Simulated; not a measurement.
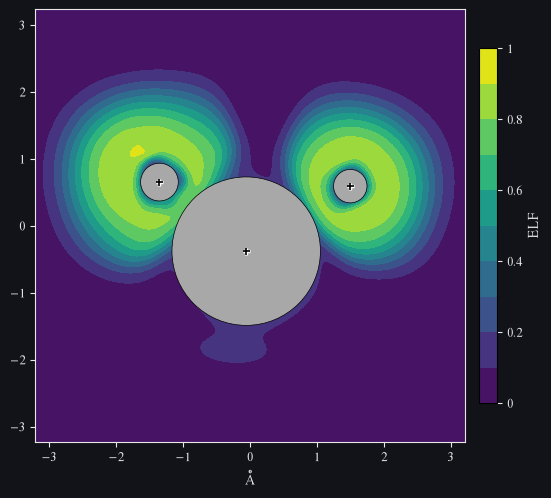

The electron localisation function on a plane through atoms (crosses mark nuclei in the plane; grey discs cover the cores).

All numbers below come from isolated molecule in a Gaussian basis; Kohn-Sham density functional theory, functional PBE0.

Candidates:
A. CH6O3STi
B. F2MoOS
C. B3BrH6N4

**Which candidate gave the map?**

Candidate B: F2MoOS on the plane of atoms F1, Mo3 and O4, which holds F, Mo and O. Mo–O (1.66 Å): the ELF peaks at about 0.80 in the valence shell of O, 0.5 Å from its nucleus, and drops to about 0.45 between the two atoms. Mo–F (1.83 Å): the ELF peaks at about 0.80 in the valence shell of F, 0.5 Å from its nucleus, and drops to about 0.25 between the two atoms.

Cost: 3 timed runs behind this (inputs of 5 to 14 atoms) needed 2.6 to 18 s of wall time each, on 2 threads of various AMD EPYC, Arm Neoverse and Intel Xeon processors. The hosts were shared, and the program was a development build.
